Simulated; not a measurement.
## Electronic structure of CH7AlFNOSi in real space

Input

```
crystal:
  periodic: [false, false, false]
  atoms:
    - { symbol: "N", position_ang: [-0.8816, -2.1525, 1.7506] }
    - { symbol: Al, position_ang: [0.1739, -0.5683, 1.5312] }
    - { symbol: Si, position_ang: [0.7454, 0.1628, -0.6458] }
    - { symbol: O, position_ang: [0.1727, -0.8813, -1.8087] }
    - { symbol: C, position_ang: [0.1545, 1.892, -0.9256] }
    - { symbol: F, position_ang: [-1.2248, 1.935, -0.7991] }
    - { symbol: H, position_ang: [-1.629, -1.84558, 2.46099] }
    - { symbol: H, position_ang: [-0.28809, -2.82256, 2.20224] }
    - { symbol: H, position_ang: [0.6888, 0.2529, 2.8586] }
    - { symbol: H, position_ang: [2.2453, 0.1491, -0.7325] }
    - { symbol: H, position_ang: [-0.8852, -0.8765, -1.6036] }
    - { symbol: H, position_ang: [0.4662, 2.2483, -1.9047] }
    - { symbol: H, position_ang: [0.5452, 2.6021, -0.1633] }
basis:
  gaussian: { orbitals: def2-SVP }
hamiltonian:
  xc: hf
relax:
  f_tol: 0.015
  max_steps: 40
output:
  orbitals: {}
```

Command:

```sh
dft run input.yaml --threads 2 --pin off --max-ram 3072MiB --backend cpu --events-out ev --progress --plain --runs-dir out
```

The fields are those of the relaxed geometry.

These are results of RHF/def2-SVP, not measurements.

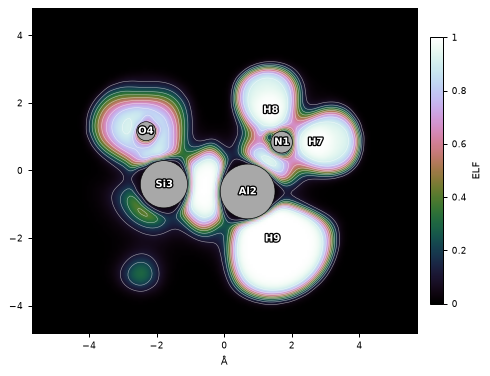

Figure 1. Electron localisation function on the plane of atoms Si3, Al2 and H9. Grey discs cover the atomic cores.

> Interpret the plot.

Atoms in the plane: N, Al, Si, O and H. Si–O (1.67 Å): the ELF peaks at about 0.90 between the atoms, as expected for a shared but strongly polarised pair. Al–N (1.77 Å): the ELF peaks at about 0.95 in the valence shell of N, 0.7 Å from its nucleus, and is about 0.60 at the midpoint. Al–Si (2.49 Å): the ELF peaks at about 1 between the atoms; a covalent bond. N–H (1.00 Å): the ELF climbs to about 1 towards the hydrogen, as it does in any bond to H (a covalent bond by its length). The ELF also peaks beside O4, away from the bonds: lone-pair regions.

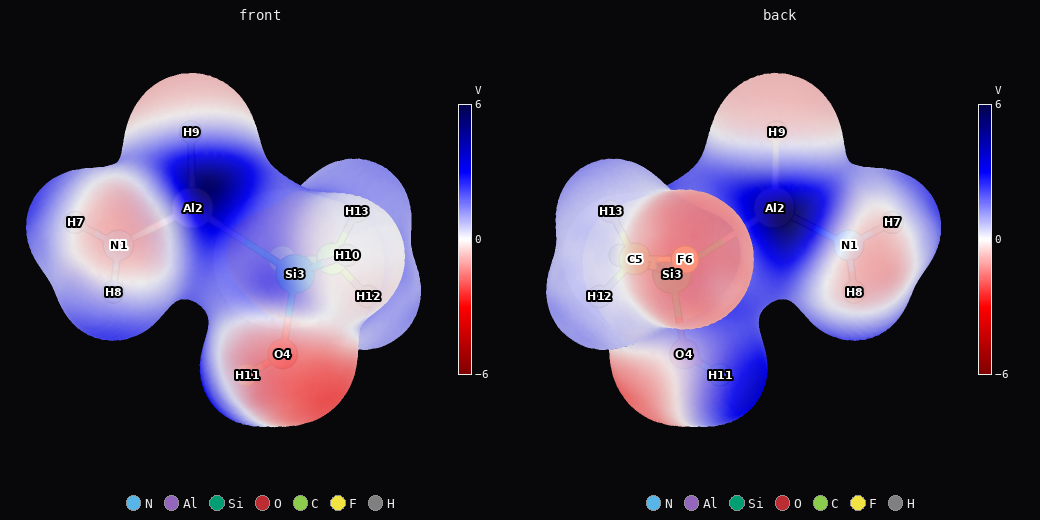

Figure 2. The electrostatic potential painted on the density surface at 0.004 e/bohr³, seen from the front and from behind; red is negative and blue positive.

> Which sites attract a positive test charge, and which a negative one?

A positive charge is drawn to the negative regions and a negative charge to the positive ones. The most negative region (about −2.0 V, or −46 kcal/mol for a unit charge) lies over O4, the most positive (about +5.3 V, or +122 kcal/mol for a unit charge) over Al2. O4 is a likely acceptor of a hydrogen bond.

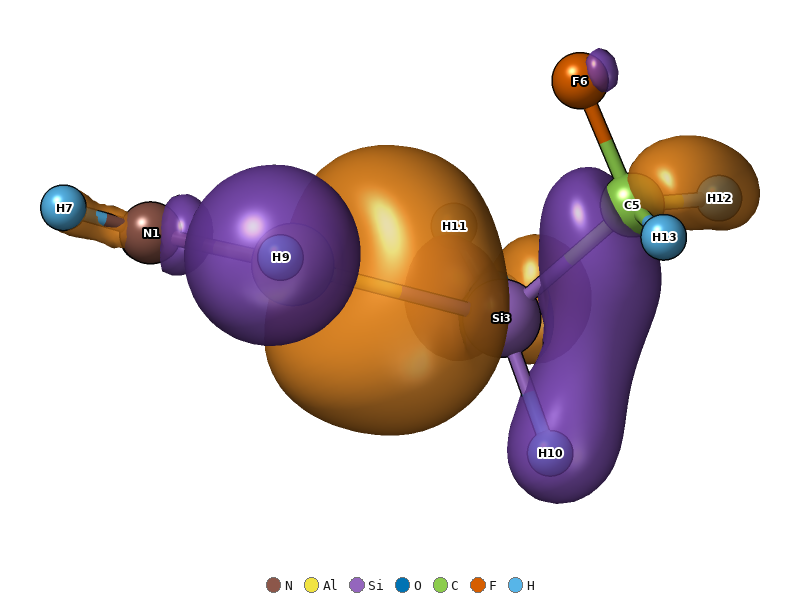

Figure 3. The HOMO at ±0.1 Å⁻³ᐟ² (orange and purple are the two phases), seen from one side.

> Describe this orbital and give its energy.

By Hirshfeld shares it lies mainly on Si3 (about 35 %), Al2 (about 30 %), H9 (about 10 %), O4 (about 10 %) and C5 (about 10 %). Its energy is −9.79 eV.

Timing: the run behind this (13 atoms in its input) took 38 s of wall time on 2 threads of AMD EPYC 7B13 (Zen 3), with a peak memory of 0.31 GiB. The host was shared, so the time is rough. The program was a development build.
